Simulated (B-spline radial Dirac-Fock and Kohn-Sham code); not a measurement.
Atomic Th, P2 (6p1/2) edge at 33.0 eV (a computed orbital energy). Method: first Born approximation, a Dirac–Hartree–Slater potential with a Latter tail, continuum alone (no white lines) (computed with a B-spline radial code).

What should this plot look like? The generalised oscillator strength of one subshell against momentum transfer and energy above the edge (a Bethe surface; one row an energy, not to scale).

At 150 eV above the edge the optical limit (small q) is 0.395 keV⁻¹; the strength rises to 9.64 keV⁻¹ at q ≈ 3.3 bohr⁻¹ (the Bethe ridge) and has dropped to half near q ≈ 4.2 bohr⁻¹. At 10 eV above the edge the optical limit is 29.0 keV⁻¹.

The result:

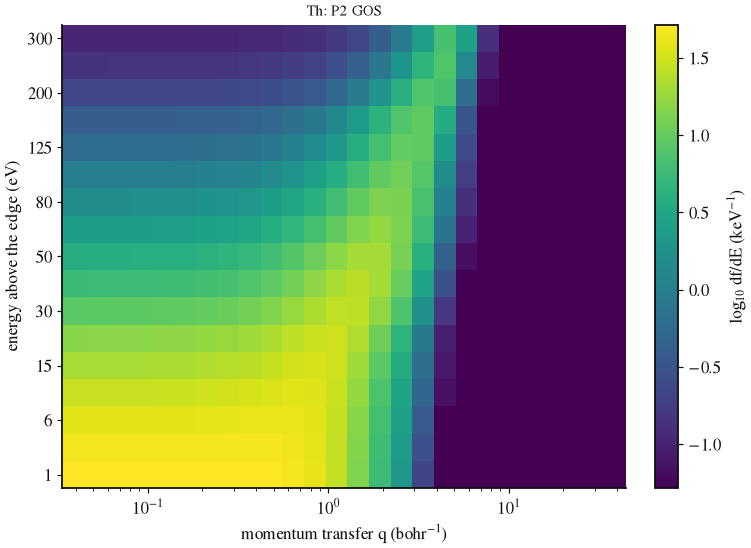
